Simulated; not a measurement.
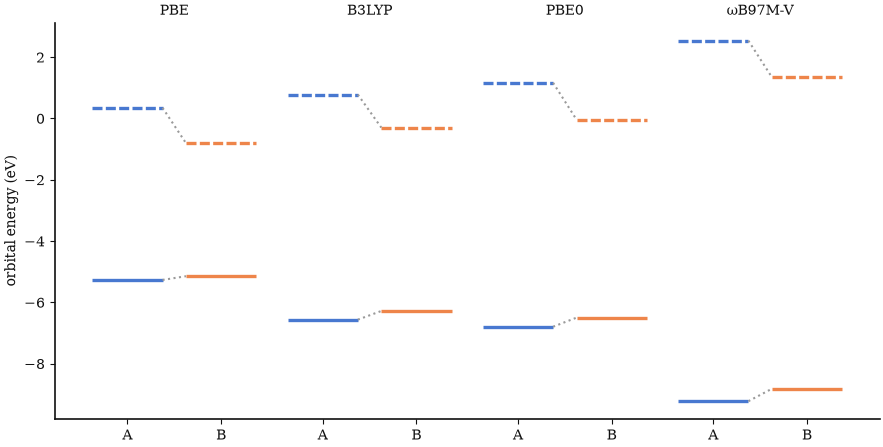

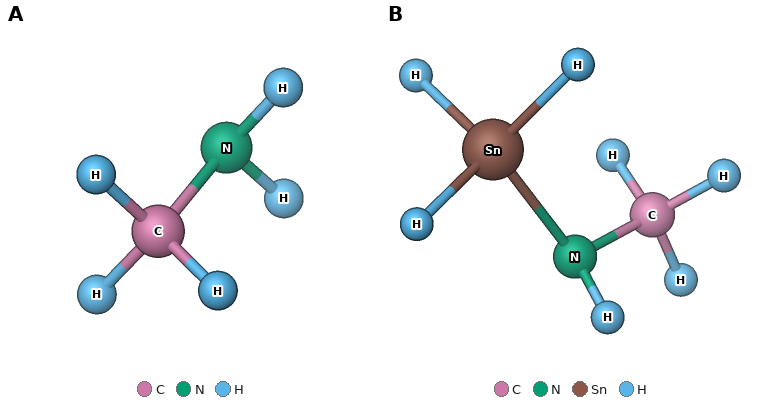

One change: A, CH₅N (SMILES CN), becomes B, CH₇NSn (SMILES C[NH][SnH3]). H on N is replaced by SnH₃. HOMO (solid) and LUMO (dashed) computed in def2-TZVPP at PBE0-D4/def2-TZVP geometries, both minima by their frequencies, gas phase. Empty levels above zero depend strongly on the basis.

Question: What does the change do to HOMO and LUMO?

Answer: PBE: the HOMO rises by 0.12 eV, the LUMO falls by 1.15 eV, and the separation goes from 5.61 to 4.34 eV. B3LYP: the HOMO rises by 0.28 eV, the LUMO falls by 1.08 eV, and the separation goes from 7.34 to 5.98 eV. PBE0: the HOMO rises by 0.30 eV, the LUMO falls by 1.20 eV, and the separation goes from 7.96 to 6.46 eV. ωB97M-V: the HOMO rises by 0.40 eV, the LUMO falls by 1.19 eV, and the separation goes from 11.76 to 10.17 eV.

Question: Do the functionals agree on the effect?

Answer: They agree on the direction for both levels; the HOMO shift lies between 0.12 and 0.40 eV and the LUMO shift between −1.20 and −1.08 eV, while the separations themselves differ by up to 6.1 eV between functionals.

Known limits of this run: core potentials past krypton; spin-orbit coupling is left out, and with Sn it can shift these values.
